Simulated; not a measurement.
AlBNH6OF: geometry relaxation (part 2 of 2)

Continued. System: AlBNH6OF. Method: RKS PBE0/def2-SVP. The input holds or restrains some coordinates. It belongs to a series of runs on one base structure; here: pulled along the bonds that form and break, towards end A.

Geometry of the input (Å):
```
B  0.0000  0.0000  0.0000
N  0.0000  0.0000  1.9000
H  -0.8770  -0.2713  2.4300
H  0.8770  0.2713  2.4300
H  1.0305  0.0000  -0.5950
F  -1.1431  0.0000  -0.6600
O  -0.2139  1.6086  0.5392
Al -1.7146  2.5509  0.3706
H  -2.9671  1.9092  -0.3024
H  -1.7772  4.0185  0.8959
H  -0.1432  1.0772  1.5734
```

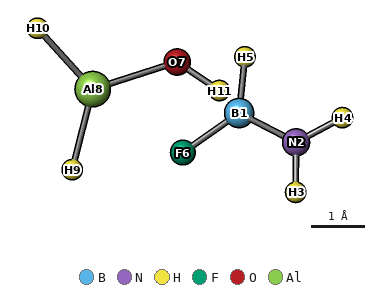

Figure 1. The geometry at step 13 of the log (ball-and-stick view, seen at a tilt; atoms are numbered from 1 in the order of the input).

```
  distance B 0 - O 6 = 2.6038 Å
  distance H 10 - N 1 = 2.2685 Å
  distance B 0 - N 1 = 1.4627 Å
  distance H 10 - O 6 = 0.9819 Å
1111 factors; integrals over basis functions are off by at most 5.5e-4 eV
mean field -13610.50921991 eV, -500.1769882972 hartree, gradient 9.3e-6 eV, S^2 0.000000; 1 other end points of the search recorded, 0 dependent functions left out
the calculation of the forces begins
reference -13610.50925205 eV, -500.1769894781 hartree; 24, 24 occupied and 80, 80 virtual orbitals, 1111 factors
Total energy: -13610.50925205 eV, -500.1769894781 hartree
Atom 0 at     0.167561     0.218758     0.215822 Å, force    -0.397231    -0.971668     2.444636 eV/Å
Atom 1 at    -0.032590    -0.434745     1.509074 Å, force     0.427800     0.884617    -2.371979 eV/Å
Atom 2 at    -0.951789    -0.690672     1.849186 Å, force    -0.014202     0.000159     0.001419 eV/Å
Atom 3 at     0.741387    -0.857146     2.004990 Å, force    -0.023762     0.001043    -0.011723 eV/Å
Atom 4 at     1.233004     0.385559    -0.304205 Å, force     0.008388    -0.021251     0.000065 eV/Å
Atom 5 at    -0.973605     0.599352    -0.461010 Å, force    -0.019949     0.021255    -0.018307 eV/Å
Atom 6 at    -0.360825     2.478368     1.396903 Å, force     0.163370    -0.785782     0.508900 eV/Å
Atom 7 at    -1.739761     2.444006     0.338070 Å, force    -0.027408     0.024774     0.029507 eV/Å
Atom 8 at    -3.111654     1.843385     0.884503 Å, force     0.015377    -0.024924    -0.007422 eV/Å
Atom 9 at    -1.653255     3.420517    -0.904855 Å, force     0.004620    -0.017949    -0.010411 eV/Å
Atom 10 at    -0.247073     1.757017     2.053222 Å, force    -0.137004     0.889727    -0.564686 eV/Å
Dipole moment:     0.254365    -0.853571     0.361246 e Å
```

Trajectory as extended XYZ (Å, eV, eV/Å), 10 of the 23 frames kept, from step=1 to step=23:
```
11
Properties=species:S:1:pos:R:3:forces:R:3 step=1 energy=-13607.33171
B     0.0000    0.0000    0.0000   -0.2928   5.1460   2.8645
N     0.0000    0.0000    1.9000    0.0976  -2.1733   1.0194
H    -0.8770   -0.2713    2.4300    1.9270  -0.1024  -0.3344
H     0.8770    0.2713    2.4300   -1.2509  -1.7106  -0.3251
H     1.0305    0.0000   -0.5950    0.5439  -1.0283   0.2235
F    -1.1431    0.0000   -0.6600   -1.1269  -2.7748  -0.5953
O    -0.2139    1.6086    0.5392   -0.5592   3.2746  -2.8504
Al   -1.7146    2.5509    0.3706    1.2241  -0.6467  -0.5113
H    -2.9671    1.9092   -0.3024   -0.3491  -0.0908  -0.0710
H    -1.7772    4.0185    0.8959    0.1320   0.3133   0.2769
H    -0.1432    1.0772    1.5734   -0.3457  -0.2068   0.3033
11
Properties=species:S:1:pos:R:3:forces:R:3 step=3 energy=-13607.87115
B     0.0190   -0.2362    0.1206   -0.1682   2.7730   2.4589
N     0.0544   -0.3276    1.8110   -0.0877   0.9576  -0.8459
H    -0.8391   -0.2920    2.4090    1.6659  -0.3539  -1.5363
H     0.8337    0.2150    2.3926   -1.8776  -1.9295  -2.1041
H     1.0304   -0.0294   -0.5695   -0.2639  -0.9776   0.9352
F    -1.1221   -0.0589   -0.6240    0.7954  -1.7222   1.4610
O    -0.2127    1.9394    0.6185    1.0236  -0.3573   0.8677
Al   -1.7435    2.5838    0.3576   -0.8971   0.9252  -0.3880
H    -2.9766    1.9036   -0.3066   -0.2633  -0.2088  -0.1389
H    -1.7815    4.0337    0.9026   -0.2953   0.6227   0.1488
H    -0.1906    1.4330    1.4699    0.3683   0.2709  -0.8584
11
Properties=species:S:1:pos:R:3:forces:R:3 step=6 energy=-13609.76464
B     0.1086   -0.2892    0.2580   -1.8676  -0.4743   1.0437
N     0.0897   -0.5224    1.7150    0.5682   1.1358  -1.7828
H    -0.7611   -0.4218    2.2546   -0.2128  -0.2448  -0.1223
H     0.8897   -0.1680    2.2457   -0.1284  -0.5089  -0.2151
H     1.1017   -0.2105   -0.4023    0.2719   0.0303   0.1228
F    -1.0958   -0.3312   -0.4209    1.4261  -0.0973   0.9931
O    -0.2233    2.2713    0.6218   -0.3106  -0.9068   1.2077
Al   -1.8419    2.8315    0.3365    0.1602   0.3045  -0.0188
H    -3.0086    1.9884   -0.3259    0.0808  -0.0208   0.0114
H    -2.0322    4.3098    0.8645   -0.1809   0.1188  -0.0768
H    -0.1554    1.7065    1.4349    0.1933   0.6636  -1.1626
11
Properties=species:S:1:pos:R:3:forces:R:3 step=8 energy=-13610.02676
B     0.0762   -0.2363    0.2681    0.6512  -0.9520   2.2781
N     0.1494   -0.5266    1.7174   -0.1056   0.7700  -1.2981
H    -0.6643   -0.7211    2.3135    0.4363   0.0425  -0.5043
H     1.0294   -0.4728    2.2446   -0.5547  -0.0926  -0.4924
H     1.1101   -0.0859   -0.3431   -0.1903   0.1352   0.0043
F    -1.0880   -0.3665   -0.3479   -0.2058   0.0477  -0.0703
O    -0.3414    2.3089    0.6927   -0.2022  -0.4691   1.0048
Al   -1.8906    2.9826    0.3241    0.2194   0.0266  -0.0702
H    -3.0295    2.0599   -0.2769   -0.0418   0.0140   0.0481
H    -2.0947    4.5456    0.5552    0.0496  -0.0931  -0.0441
H    -0.1853    1.6768    1.4340   -0.0561   0.5708  -0.8560
11
Properties=species:S:1:pos:R:3:forces:R:3 step=11 energy=-13610.16719
B     0.1273   -0.1796    0.2751    0.0169  -0.6383   2.0628
N     0.1652   -0.5598    1.7004   -0.1144   0.8079  -2.2810
H    -0.6466   -0.9178    2.1875   -0.0060  -0.0489  -0.0252
H     1.0323   -0.6155    2.2139    0.0559  -0.0322   0.0150
H     1.1277    0.1435   -0.3163   -0.0305  -0.0825   0.0552
F    -1.0399   -0.2674   -0.3657    0.1112  -0.0839   0.0514
O    -0.4273    2.3138    0.8746   -0.0143  -0.2152   0.8273
Al   -1.9170    2.9833    0.3512    0.0393   0.2053  -0.3775
H    -3.1916    2.0557    0.0859    0.0815   0.1400   0.1764
H    -1.8915    4.5615    0.0033   -0.0118  -0.4154   0.1054
H    -0.2671    1.6466    1.5718   -0.1278   0.3633  -0.6096
11
Properties=species:S:1:pos:R:3:forces:R:3 step=13 energy=-13610.25779
B     0.1466   -0.0998    0.2687    0.1484  -0.8610   2.1338
N     0.1697   -0.5701    1.6660   -0.1063   0.8577  -2.1821
H    -0.6339   -1.0016    2.1068    0.0058  -0.0075  -0.0392
H     1.0382   -0.6741    2.1724    0.0008   0.0022  -0.0151
H     1.1577    0.2455   -0.2867   -0.0230  -0.0138   0.0068
F    -1.0107   -0.1518   -0.3930   -0.0117  -0.0312  -0.0221
O    -0.4661    2.3325    1.0230    0.0365  -0.4503   0.7487
Al   -1.8996    2.9460    0.3165   -0.0846   0.1120  -0.1104
H    -3.2662    2.1295    0.3572    0.0630   0.0549   0.0603
H    -1.7661    4.3965   -0.3335    0.0090  -0.1889   0.0169
H    -0.3982    1.6118    1.6844   -0.0380   0.5259  -0.5976
11
Properties=species:S:1:pos:R:3:forces:R:3 step=16 energy=-13610.31274
B     0.1721    0.0117    0.2406   -0.1096  -0.9646   2.1377
N     0.1178   -0.5476    1.6033    0.0872   0.9067  -2.1360
H    -0.7035   -1.0179    1.9646    0.0006   0.0205  -0.0375
H     0.9645   -0.7094    2.1322   -0.0185  -0.0096  -0.0213
H     1.2086    0.3618   -0.2567    0.0159   0.0142   0.0039
F    -0.9635    0.0336   -0.4715    0.0134   0.0305   0.0135
O    -0.4625    2.3614    1.1818    0.1099  -0.6490   0.8073
Al   -1.8777    2.8705    0.3685   -0.0709  -0.2579  -0.1768
H    -3.2694    2.1952    0.7062   -0.0809   0.0533   0.0780
H    -1.6621    3.9792   -0.7218    0.0021   0.1558  -0.0686
H    -0.4528    1.6261    1.8345    0.0509   0.7000  -0.6002
11
Properties=species:S:1:pos:R:3:forces:R:3 step=18 energy=-13610.38190
B     0.1619    0.1177    0.2272   -0.1882  -0.7737   2.4353
N     0.0469   -0.5085    1.5578    0.3022   0.7955  -2.2099
H    -0.8217   -0.9226    1.8838    0.1065   0.0714  -0.0378
H     0.8767   -0.8050    2.0668   -0.2465   0.0704  -0.1680
H     1.2238    0.4299   -0.2428   -0.0474  -0.1016  -0.0453
F    -0.9819    0.3310   -0.4684   -0.0009   0.0210   0.0313
O    -0.4011    2.4244    1.3122   -0.2029  -0.6153   0.3934
Al   -1.8232    2.6648    0.3406    0.3398  -0.1426   0.0869
H    -3.2217    2.0956    0.8456    0.0376   0.0081  -0.0374
H    -1.6483    3.6464   -0.9050   -0.0117  -0.1374   0.1498
H    -0.3400    1.6907    1.9639   -0.0884   0.8042  -0.5984
11
Properties=species:S:1:pos:R:3:forces:R:3 step=21 energy=-13610.49736
B     0.1542    0.2339    0.2333   -0.2466  -1.1482   2.4090
N    -0.0084   -0.4434    1.5222    0.2932   0.8966  -2.3106
H    -0.9207   -0.7219    1.8742    0.1430   0.0398  -0.0491
H     0.7820   -0.8943    1.9713   -0.1342   0.0906  -0.0381
H     1.2122    0.4033   -0.3071   -0.0706   0.0197   0.0192
F    -1.0061    0.5987   -0.4194    0.0111   0.0279  -0.0290
O    -0.3870    2.4901    1.4121    0.2201  -0.9078   0.5136
Al   -1.7483    2.4565    0.3313   -0.0481   0.0488  -0.0143
H    -3.1436    1.8817    0.8465    0.0248  -0.0050   0.0030
H    -1.6085    3.4121   -0.9253   -0.0201  -0.0185   0.0091
H    -0.2544    1.7476    2.0426   -0.1726   0.9560  -0.5128
11
Properties=species:S:1:pos:R:3:forces:R:3 step=23 energy=-13610.50922
B     0.1676    0.2188    0.2158   -0.3972  -0.9717   2.4446
N    -0.0326   -0.4347    1.5091    0.4278   0.8846  -2.3720
H    -0.9518   -0.6907    1.8492   -0.0142   0.0002   0.0014
H     0.7414   -0.8571    2.0050   -0.0238   0.0010  -0.0117
H     1.2330    0.3856   -0.3042    0.0084  -0.0213   0.0001
F    -0.9736    0.5994   -0.4610   -0.0199   0.0213  -0.0183
O    -0.3608    2.4784    1.3969    0.1634  -0.7858   0.5089
Al   -1.7398    2.4440    0.3381   -0.0274   0.0248   0.0295
H    -3.1117    1.8434    0.8845    0.0154  -0.0249  -0.0074
H    -1.6533    3.4205   -0.9049    0.0046  -0.0179  -0.0104
H    -0.2471    1.7570    2.0532   -0.1370   0.8897  -0.5647
```

Key numbers:

```json
{"quantity": "outcome", "value": "converged under the restraints of the input"}
{"quantity": "total energy", "value": "−13610.5093 eV"}
{"quantity": "mean-field energy", "value": "−13610.5093 eV"}
{"quantity": "largest force (length of the vector) at the end, held atoms and coordinates included", "value": "2.660 eV/Å"}
{"quantity": "wall time", "value": "31 s (CPU time 59 s)"}
{"quantity": "peak memory", "value": "0.23 GiB"}
```

Hardware: 2 threads of AMD EPYC 9R45 (Zen 5). The host was shared, and the program was a development build.
